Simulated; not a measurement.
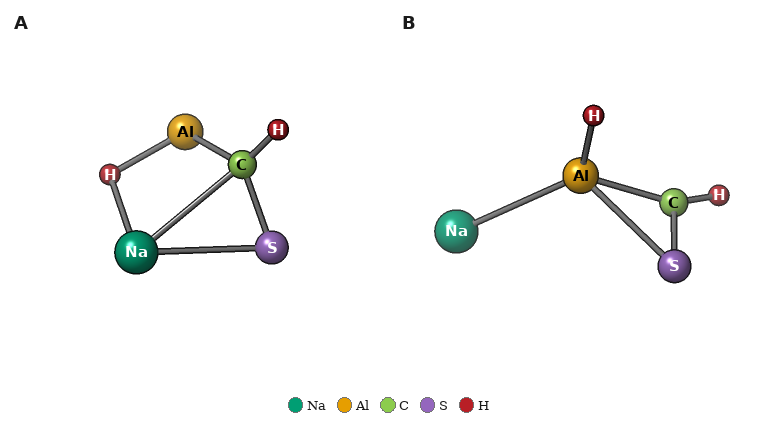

2 stationary structures of one formula. Geometries: PBE0-D4/def2-TZVP. Electronic energies: r2SCAN-D4/def2-TZVPP, without zero-point energy. No frequency run is at hand to confirm each as a minimum.

Rank them by energy, lowest first.

A is lowest (C1); B lies 24.3 kJ/mol above it (C1).

Of two timed runs behind this (r2SCAN-D4/def2-TZVPP; inputs of 6 atoms), the shorter took 8 s of wall time and the longer 8.5 s, on 2 threads of Arm Neoverse V2. The hosts were shared, so the times are rough. The program was a development build.
